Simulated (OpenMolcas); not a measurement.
**Pa⁴⁺ complex: multiconfigurational calculation**

- system: Pa⁴⁺ with 6 ligands (Cl; octahedron, 2.471 Å), embedded in Cs2ZrCl6 by model potentials and point charges, whose field is part of the energies.
- method: state-averaged CASSCF, active space 1 electron in the shell 5f, basis ANO-RCC-VDZP on the metal and ANO-RCC-VDZP on the ligands, DKH2 scalar Hamiltonian, spin-orbit coupling by RASSI with atomic mean-field integrals (OpenMolcas)

Input:
```
&GATEWAY
Basis set
Pa.ANO-RCC-VDZP.
Pa1 0.0 0.0 0.0 Angstrom
End of basis
Basis set
Cl.ANO-RCC-VDZP.
L1 2.471000 0.000000 0.000000 Angstrom
L2 0.000000 2.471000 0.000000 Angstrom
L3 0.000000 0.000000 2.471000 Angstrom
End of basis
Basis set
Cs.EMB-AIMP.Seijo.0s.0s.ECP.Cs2ZrCl6.
PseudoCharge
* 4 symmetry-unique lattice sites within 7.6 angstrom
End of basis
Basis set
Cl.EMB-AIMP.Seijo.0s.0s.ECP.Cs2ZrCl6.
PseudoCharge
* 12 symmetry-unique lattice sites within 7.6 angstrom
End of basis
Basis set
Zr.EMB-AIMP.Seijo.0s.0s.ECP.Cs2ZrCl6.
PseudoCharge
* 6 symmetry-unique lattice sites within 7.6 angstrom
End of basis
Symmetry
XYZ
AngMom=0.0 0.0 0.0
AMFI
RICD
XField
1385 Angstrom 0
* Evjen-weighted lattice charges
&SEWARD
&RASSCF
FileOrb=start.orb
Symmetry=2
Spin=2
nActEl=1 0 0
Inactive=48 49
Ras2=0 7
CIRoot=7 7 1
SDav=7
CIMx=300
Iter=150 100
PrWF=0.3
OrbListing=Nothing
MaxOrb=0
LevShft=1.0
>>> COPY $Project.JobIph JOB001
&RASSI
NrOfJobIphs=1 7
1 2 3 4 5 6 7
IphNames
JOB001
EJob
SpinOrbit
DIPRint=1.0
SOCoupling=1000.0
Subsets=2
Property=9
'ANGMOM' 1 'ANGMOM' 2 'ANGMOM' 3 'MLTPL  1' 1 'MLTPL  1' 2 'MLTPL  1' 3
'AMFI' 1 'AMFI' 2 'AMFI' 3
SOProperty=3
'ANGMOM' 1 'ANGMOM' 2 'ANGMOM' 3
```

The file start.orb holds starting orbitals from an earlier step. A driver script formed the levels outside the program, from RASSI's spin-orbit matrix and the active-space energies, averaged over the components of each term or state.

Hardware: 1 thread of Arm Neoverse V1, 24 GiB of memory available, shared host.

Command:
```bash
OMP_NUM_THREADS=1 MOLCAS_MEM=2457 MOLCAS_PROJECT=a pymolcas a.inp > a.log  # once for each step of the input, in one work folder
```

Output (extracts):
```
--- SEWARD ---
Basis set label: PA.ANO-RCC...8S7P5D3F1G.

      Electronic valence basis set:
      ------------------
      Associated Effective Charge  91.000000 au
      Associated Actual Charge     91.000000 au
      Nuclear Model: Point charge

      Shell  nPrim  nBasis  Cartesian Spherical Contaminant
         s      27       8        X
         p      24       7        X
         d      18       5                 X
         f      14       3                 X
         g       6       1                 X
                  Relativistic Douglas-Kroll-Hess integrals:
                    - DKH order of Hamiltonian: 2
                    - DKH order of Properties : 0
                  Atomic mean-field integrals
--- RASSCF ---
Wave function specifications:
      -----------------------------

      Number of closed shell electrons         194
      Number of electrons in active shells       1
      Max number of holes in RAS1 space          0
      Max nr of electrons in RAS3 space          0
      Number of inactive orbitals               97
      Number of active orbitals                  7
      Number of secondary orbitals              88
      Spin quantum number                      0.5
      State symmetry                             2
Orbital specifications:
      -----------------------

      Symmetry species                           1   2
                                                ag  au
      Frozen orbitals                            0   0
      Inactive orbitals                         48  49
      Active orbitals                            0   7
      RAS1 orbitals                              0   0
      RAS2 orbitals                              0   7
      RAS3 orbitals                              0   0
      Secondary orbitals                        48  40
      Deleted orbitals                           0   0
      Number of basis functions                 96  96
      Number of CSFs                             7
      Number of root(s) required                 7
      Iter CI   SX   CI       RASSCF       Energy    max ROT     max BLB   max BLB  Level Ln srch  Step   QN
          iter iter root      energy       change     param      element    value   shift minimum  type update
 Nr of preliminary CI iterations:   1
      Total energies have been shifted. Add               -29000.00 au
        1   1    9    0  -942.88152634    0.00E+00  -9.71E-02   48  60 1  3.67E-01*  0.82   0.00    SX    NO
        2   1   10    0  -943.59625690   -7.15E-01* -7.17E-02   48  60 1  2.12E-01*  0.53   0.00    SX    NO
        3   1   11    0  -943.79437508   -1.98E-01*  2.40E-02   48  60 1  7.06E-02*  0.55   0.00    SX    NO
        4   1   10    0  -943.82823896   -3.39E-02* -1.27E-02   48  60 1  2.90E-02*  0.56   0.00    SX    NO
        5   1   10    0  -943.83668285   -8.44E-03* -1.21E-02   49  53 2  1.61E-02*  0.56   2.07    LS   YES
        6   1    9    0  -943.83973933   -3.06E-03* -3.64E-03   22  53 2  5.36E-03*  0.56   1.12    QN   YES
        7   1    9    0  -943.84004630   -3.07E-04*  3.20E-03   49  53 2  3.13E-03*  0.56   1.55    QN   YES
        8   1    8    0  -943.84014757   -1.01E-04* -8.21E-04   48  60 1 -9.44E-04*  0.56   1.18    QN   YES
        9   1    8    0  -943.84015972   -1.22E-05* -4.14E-04   49  53 2  3.87E-04*  0.56   1.39    QN   YES
       10   1    7    0  -943.84016232   -2.60E-06*  7.14E-05   42  60 1 -1.54E-04*  0.56   1.20    QN   YES
       11   1    6    0  -943.84016260   -2.83E-07* -3.57E-05   48  60 1  6.29E-05   0.56   1.34    QN   YES
       12   1    6    0  -943.84016266   -5.63E-08* -2.25E-05   48  60 1  3.19E-05   0.56   1.31    QN   YES
       13   1    5    0  -943.84016267   -1.17E-08* -1.08E-05   48  60 1  1.33E-05   0.56   1.39    QN   YES
       14   1    5    0  -943.84016267   -2.68E-09   2.14E-06   42  60 1  4.92E-06   0.56   1.20    QN   YES
      Convergence after 14 iterations
       15   1    5    0  -943.84016268   -2.55E-10   2.14E-06   48  94 1 -1.15E-06   0.56   1.20    QN   YES
      Natural orbitals and occupation numbers for root  1
      sym 2:   0.000000   1.000000  -0.000000   0.000000  -0.000000   0.000000   0.000000
      Natural orbitals and occupation numbers for root  2
      sym 2:  -0.000000  -0.000000  -0.000000  -0.000000   1.000000   0.000000  -0.000000
      Natural orbitals and occupation numbers for root  3
      sym 2:   0.000000  -0.000000   0.000000   0.000000   0.000000   1.000000   0.000000
::    RASSCF root number  1 Total energy: -29943.85455229
::    RASSCF root number  2 Total energy: -29943.84578354
::    RASSCF root number  3 Total energy: -29943.84578354
::    RASSCF root number  4 Total energy: -29943.84578354
::    RASSCF root number  5 Total energy: -29943.82974527
::    RASSCF root number  6 Total energy: -29943.82974527
::    RASSCF root number  7 Total energy: -29943.82974527
--- RASSI ---
SPIN-FREE ENERGIES:
  (Shifted by EMIN (a.u.) =     -29943.8545522869)

 SF State       Relative EMIN(au)   Rel lowest level(eV)    D:o, cm**(-1)

     1             0.0000000000        0.0000000000              0.0000
     2             0.0087687482        0.2386097943           1924.5178
     3             0.0087687482        0.2386097943           1924.5178
     4             0.0087687482        0.2386097943           1924.5178
     5             0.0248070123        0.6750331925           5444.5099
     6             0.0248070123        0.6750331925           5444.5099
     7             0.0248070123        0.6750331925           5444.5099
     Dipole printing threshold changed to   1.00000000E+00
Eigenvalues of complex Hamiltonian:
   -----------------------------------
  (Shifted by EMIN (a.u.) =     -29943.8545522869)

 SO State       Relative EMIN(au)   Rel lowest level(eV)    D:o, cm**(-1)

     1            -0.0103758496        0.0000000000              0.0000
     2            -0.0103758496        0.0000000000              0.0000
     3             0.0022632236        0.3439267012           2773.9559
     4             0.0022632236        0.3439267012           2773.9559
     5             0.0022632236        0.3439267024           2773.9559
     6             0.0022632236        0.3439267024           2773.9559
     7             0.0155040274        0.7042273289           5679.9765
     8             0.0155040274        0.7042273289           5679.9765
     9             0.0286538015        1.0620509086           8566.0183
    10             0.0286538015        1.0620509086           8566.0183
    11             0.0286538015        1.0620509085           8566.0183
    12             0.0286538015        1.0620509085           8566.0183
    13             0.0337650534        1.2011351590           9687.8084
    14             0.0337650534        1.2011351590           9687.8084
Weights of the five most important spin-orbit-free states for each spin-orbit state.

 SO State  Total energy (au)           Spin-free states, spin, and weights
 -------------------------------------------------------------------------------------------------------
    1        -0.010376       1 0.5  0.5991    3 0.5  0.1336    4 0.5  0.1336    2 0.5  0.1336    5 0.5  0.0000
    2        -0.010376       1 0.5  0.5991    3 0.5  0.1336    4 0.5  0.1336    2 0.5  0.1336    5 0.5  0.0000
    3         0.002263       2 0.5  0.3156    4 0.5  0.2713    6 0.5  0.2096    3 0.5  0.0976    7 0.5  0.0543
    4         0.002263       2 0.5  0.3158    4 0.5  0.2713    6 0.5  0.2096    3 0.5  0.0975    7 0.5  0.0543
    5         0.002263       3 0.5  0.3588    4 0.5  0.1850    5 0.5  0.1587    7 0.5  0.1560    2 0.5  0.1408
    6         0.002263       3 0.5  0.3588    4 0.5  0.1852    5 0.5  0.1586    7 0.5  0.1561    2 0.5  0.1405
    7         0.015504       1 0.5  0.4009    2 0.5  0.1997    4 0.5  0.1997    3 0.5  0.1997    6 0.5  0.0000
    8         0.015504       1 0.5  0.4009    2 0.5  0.1997    4 0.5  0.1997    3 0.5  0.1997    6 0.5  0.0000
    9         0.028654       7 0.5  0.3046    6 0.5  0.2205    5 0.5  0.1595    3 0.5  0.1354    2 0.5  0.1041
   10         0.028654       7 0.5  0.3046    6 0.5  0.2141    5 0.5  0.1658    3 0.5  0.1381    2 0.5  0.1033
   11         0.028654       5 0.5  0.2969    6 0.5  0.2359    7 0.5  0.1518    4 0.5  0.1344    2 0.5  0.1062
   12         0.028654       5 0.5  0.2905    6 0.5  0.2422    7 0.5  0.1518    4 0.5  0.1362    2 0.5  0.1070
```

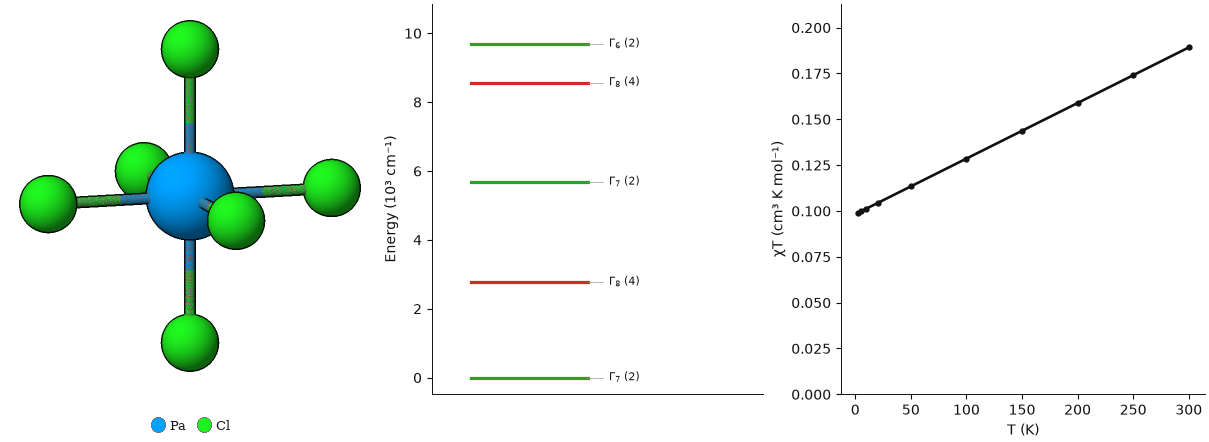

*Pa⁴⁺ (5f) as a dopant in Cs₂ZrCl₆, a cluster with its 6 nearest Cl⁻ at 2.471 Å (octahedron) embedded in model potentials and point charges; the geometry was set, not optimised, and its levels and susceptibility. Labels give the representation in O, Td, D4 or D3 as the site allows (double group for half-integer spin) where it could be assigned and, in brackets, the degeneracy; spin-free states, where drawn, share the zero of the spin-orbit levels. Powder susceptibility by Van Vleck's formula.*

The ground level is Γ₇, a Kramers doublet, 100 % from states of spin multiplicity 2. Its principal g values are 1.02, 1.02 and 1.02, isotropic. The next level lies at 2,770 cm⁻¹ (Γ₈). The lowest J multiplet spreads over 2,770 cm⁻¹. χT is 0.0989 cm³ K mol⁻¹ at 2 K and 0.189 at 300 K, an effective moment of 1.23 μB. The active orbitals hold 91 to 100 % metal character (Löwdin), and the Mulliken charge of the metal is +1.55.

Results in brief:

| quantity | value |
| --- | --- |
| outcome | converged |
| energy of the lowest spin-free term | −29943.85455 hartree |
| energy of the lowest spin-orbit level | −29943.86493 hartree |
| largest spread among components of a term | 0.0 cm⁻¹ |
| wall time | 28 s |
| peak memory | 1.3 GiB |

Remarks:

To bear in mind: covalent bonds, ligand orbitals missing from the active space; the geometry is set by hand, with no relaxation.
